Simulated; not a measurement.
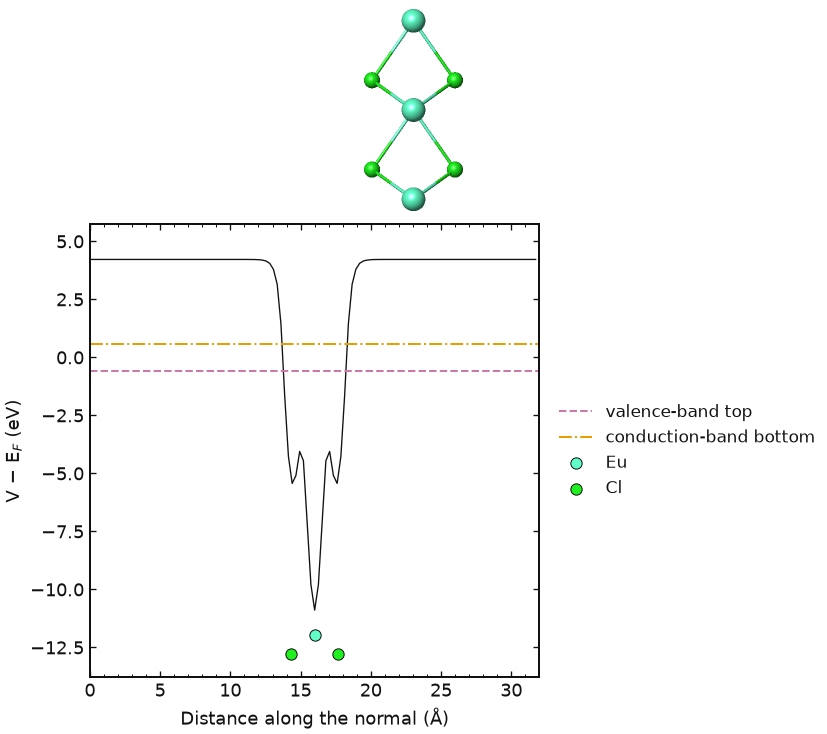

Plane-averaged electrostatic potential energy of an electron across the slab; circles at the bottom mark the heights of the atoms. The structure is drawn too.

Input of the run:

```
crystal:
  lattice:
    - [4.1310850107, 0.0, 0.0]
    - [-2.0655425054, 3.5776245645, 0.0]
    - [0.0, 0.0, 32.0]
  atoms:
    - { symbol: Eu, position: [0.0, 0.0, 0.5], spin: 7.56 }
    - { symbol: Cl, position: [0.3333333333, 0.6666666667, 0.5519144452] }
    - { symbol: Cl, position: [0.3333333333, 0.6666666667, 0.4480855548] }
  periodic: [true, true, false]
basis:
  ecutwfc: 500
kpoints:
  mp_grid: { grid: [6, 6, 1] }
  band_path:
    path:
      - [0, 0, 0]
      - [0.5, 0, 0]
      - [0.3333333333333, 0.3333333333333, 0]
      - [0, 0, 0]
    npoints: 8
hamiltonian:
  xc: r2scan
scf:
  occupations: { method: gaussian, width: 0.02 }
output:
  forces: true
  stress: true
  eigenvalues: true
  hubbard: { sites: [{ species: Eu, l: f }] }
  populations: true
  write_density: true
  write_potential: true
  elf: true
  volumetric_format: npy
magnetization:
  spin_polarized: true
```

Launched with:
```bash
dft run input.yaml --threads 4 --pin off --max-ram 10240MiB --backend cpu --events-out ev --progress --plain --runs-dir out
```

### What are the ionisation potential and the electron affinity of the slab?

From the vacuum level at the right face the ionisation potential is 4.79 eV and the electron affinity 3.64 eV; the left face gives the same. The slab's gap, their difference before rounding, is 1.15 eV. The two vacuum levels agree, so the slab has no net dipole along its normal.

### How thick are slab and vacuum?

The outermost atoms are 3.3 Å apart, which leaves 28.7 Å of vacuum in a cell 32.0 Å high.

The run may have settled in a state above the lowest, so this need not be the ground state. Spin-orbit coupling is left out, which matters for Eu.

Cost: the r2SCAN single point behind this (3 atoms in its input) took 31 s of wall time on 4 threads of Arm Neoverse V2, with a peak memory of 1.7 GiB. The host was shared with other jobs. The program was a development build.
